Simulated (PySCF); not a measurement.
**C6H15N (diisopropylamine): levels of theory compared**

Aim: a comparison of 5 runs (BLYP/def2-SVP, PBE/def2-SVP, SVWN5/def2-SVP, TPSS/def2-SVP, revPBE/def2-SVP) of C6H15N (diisopropylamine). Input form: a Python script.

The results are computed with PySCF 2.14.0.

### 1 The molecule

The species is C6H15N (22 atoms), meant as a singlet with charge 0. SMILES: `CC(C)NC(C)C`. The coordinates come from a PBE0-D4/def2-TZVP relaxation. This is one conformer, not always the lowest.

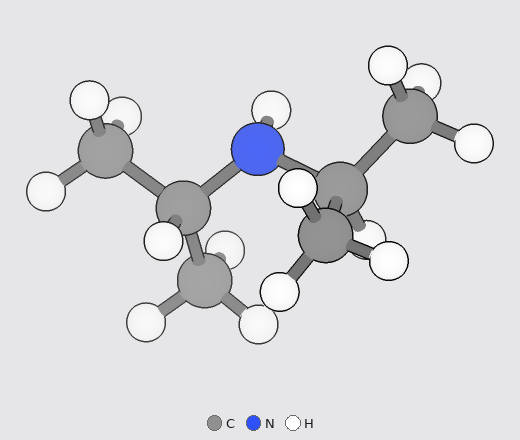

Viewed from a chosen angle; carbon grey, nitrogen blue, hydrogen white.

### 2 A single-point energy at BLYP/def2-SVP (run 1)

Contents of job.py:

```python
from pyscf import gto, dft

molecule = gto.Mole()
molecule.atom = '''
C       -1.479160      -1.382280      -0.494720
C        0.023570      -1.214920      -0.287650
C        0.625290      -2.461660       0.335390
N        0.402070      -0.072220       0.530360
C       -0.057270       1.244400       0.118440
C        0.548750       1.629470      -1.220350
C        0.336850       2.240600       1.193910
H       -1.985490      -1.523430       0.465930
H       -1.690840      -2.255850      -1.116830
H       -1.923770      -0.513510      -0.984810
H        0.489490      -1.075480      -1.269810
H        0.433120      -3.342560      -0.280750
H        1.703280      -2.345630       0.458600
H        0.188370      -2.647190       1.322820
H        0.112360      -0.241980       1.487550
H       -1.155950       1.284740       0.013800
H        1.639420       1.575070      -1.167520
H        0.213800       0.973830      -2.026860
H        0.262230       2.649420      -1.486410
H       -0.104890       1.974390       2.158830
H       -0.004400       3.245890       0.937800
H        1.423220       2.258910       1.312290
'''
molecule.charge = 0
molecule.basis = 'def2-svp'
molecule.max_memory = 1860
molecule.verbose = 3
molecule.build()

ks = dft.RKS(molecule)
ks.xc = 'blyp'
ks.grids.level = 5
ks.conv_tol = 1e-10
ks.kernel()
if not ks.converged:
    ks = ks.newton().run(ks.mo_coeff, ks.mo_occ)

e_final = ks.e_tot
print('E = %.10f Eh' % e_final)
```

Launch:

```sh
$ OMP_NUM_THREADS=1 python job.py
```

Log:

```text
converged SCF energy = -292.011276346795
E = -292.0112763468 Eh
```

Run time: 1.7 min. Hardware: 1 thread of Intel Xeon at 2.70GHz, shared host; peak memory 1.5 GiB.

### 3 The energy at PBE/def2-SVP (run 2)

Contents of input.py:

```python
from pyscf import gto, dft

system = gto.M(
    atom=[
    ('C', (-1.479160, -1.382280, -0.494720)),
    ('C', (0.023570, -1.214920, -0.287650)),
    ('C', (0.625290, -2.461660, 0.335390)),
    ('N', (0.402070, -0.072220, 0.530360)),
    ('C', (-0.057270, 1.244400, 0.118440)),
    ('C', (0.548750, 1.629470, -1.220350)),
    ('C', (0.336850, 2.240600, 1.193910)),
    ('H', (-1.985490, -1.523430, 0.465930)),
    ('H', (-1.690840, -2.255850, -1.116830)),
    ('H', (-1.923770, -0.513510, -0.984810)),
    ('H', (0.489490, -1.075480, -1.269810)),
    ('H', (0.433120, -3.342560, -0.280750)),
    ('H', (1.703280, -2.345630, 0.458600)),
    ('H', (0.188370, -2.647190, 1.322820)),
    ('H', (0.112360, -0.241980, 1.487550)),
    ('H', (-1.155950, 1.284740, 0.013800)),
    ('H', (1.639420, 1.575070, -1.167520)),
    ('H', (0.213800, 0.973830, -2.026860)),
    ('H', (0.262230, 2.649420, -1.486410)),
    ('H', (-0.104890, 1.974390, 2.158830)),
    ('H', (-0.004400, 3.245890, 0.937800)),
    ('H', (1.423220, 2.258910, 1.312290)),
],
    basis='def2-svp',
    max_memory=1860,
    verbose=4,
)

mf = dft.RKS(system, xc='pbe')
mf.grids.level = 5
mf.conv_tol = 1e-10
mf.kernel()
if not mf.converged:
    mf = mf.newton().run(mf.mo_coeff, mf.mo_occ)

e_final = mf.e_tot
print('E = %.10f Eh' % e_final)
```

Launch:

```sh
$ OMP_NUM_THREADS=1 python input.py
```

Log:

```text
PySCF version 2.14.0

[... 95 lines left out ...]
converged SCF energy = -291.793394795581
E = -291.7933947956 Eh
```

It took 1.7 min on 1 thread of Intel Xeon at 2.70GHz, shared host; peak memory 1.5 GiB.

Runs 3 to 4 aren't shown in full; the table further down has their settings and results.

### 4 A single-point energy at revPBE/def2-SVP (run 5)

Edit input.py of step 3 so:

```diff
@@ -2,3 +2,3 @@
 
-system = gto.M(
+molecule = gto.M(
     atom=[
@@ -29,2 +29,3 @@
     max_memory=1860,
+    charge=0,
     verbose=4,
@@ -32,3 +33,3 @@
 
-mf = dft.RKS(system, xc='pbe')
+mf = dft.RKS(molecule, xc='revpbe')
 mf.grids.level = 5
@@ -39,3 +40,3 @@
 
-e_final = mf.e_tot
-print('E = %.10f Eh' % e_final)
+etot = mf.e_tot
+print('E(%s) = %.9f' % ('REVPBE', etot))
```

Launch:

```sh
$ OMP_NUM_THREADS=1 python input.py
```

Log:

```text
PySCF version 2.14.0

[... 94 lines left out ...]
converged SCF energy = -292.108286764865
E(REVPBE) = -292.108286765
```

It took 1.7 min on 1 thread of Intel Xeon at 2.70GHz, shared host; peak memory 1.5 GiB.

### 5 All runs side by side

```
run            level  energy (Eh)  dipole moment (D)  HOMO energy (eV)  LUMO energy (eV)  wall time
  1    BLYP/def2-SVP  -292.011276               0.74             -4.54              0.81    1.7 min
  2     PBE/def2-SVP  -291.793395               0.75             -4.66              0.79    1.7 min
  3   SVWN5/def2-SVP  -289.503832               0.77             -4.75              0.57       64 s
  4    TPSS/def2-SVP  -292.261378               0.76             -4.76              1.10    3.1 min
  5  revPBE/def2-SVP  -292.108287               0.75             -4.61              0.92    1.7 min
```

### 6 Summary of results

| quantity | value |
| --- | --- |
| run 5: total energy | -292.10829 Eh |
| run 5: dipole moment | 0.75 D |
| run 5: HOMO energy | -4.61 eV |
| run 5: LUMO energy | 0.92 eV |
| run 5: HOMO–LUMO gap | 5.53 eV |

In words: The dipole moment runs from 0.74 D (BLYP/def2-SVP) to 0.77 D (SVWN5/def2-SVP). The HOMO–LUMO gap runs from 5.32 eV (SVWN5/def2-SVP) to 5.86 eV (TPSS/def2-SVP). Totals of different functionals can't be ranked against each other. All runs together took 9.2 min, the longest 3.1 min.
